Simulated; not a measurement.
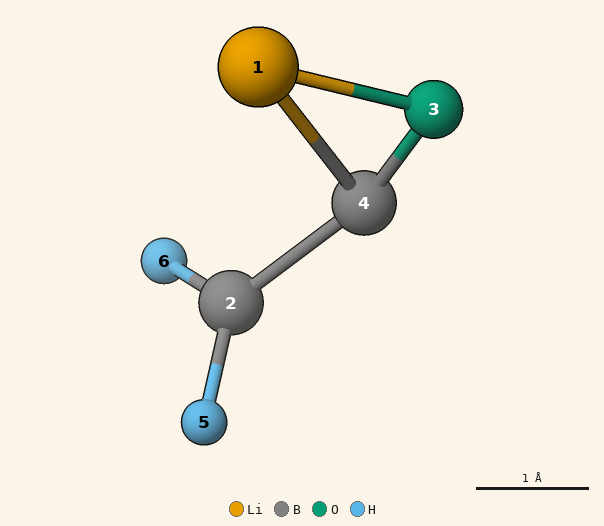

Numbered structure. The species is neutral and a spin doublet. The computed structure is the end point of a PBE0-D4/def2-TZVP optimisation. No frequency run is at hand to confirm it as a minimum.

Give the bond lengths.

| bond | length (Å) |
| --- | --- |
| Li1–O3 | 1.793 |
| Li1–B4 | 2.123 |
| B2–B4 | 1.606 |
| B2–H5 | 1.199 |
| B2–H6 | 1.199 |
| O3–B4 | 1.249 |

Run time: the PBE0-D4/def2-TZVP run behind this (6 atoms in its input) took 17 s of wall time on 2 threads of Arm Neoverse V2. The host was shared, and the program was a development build.
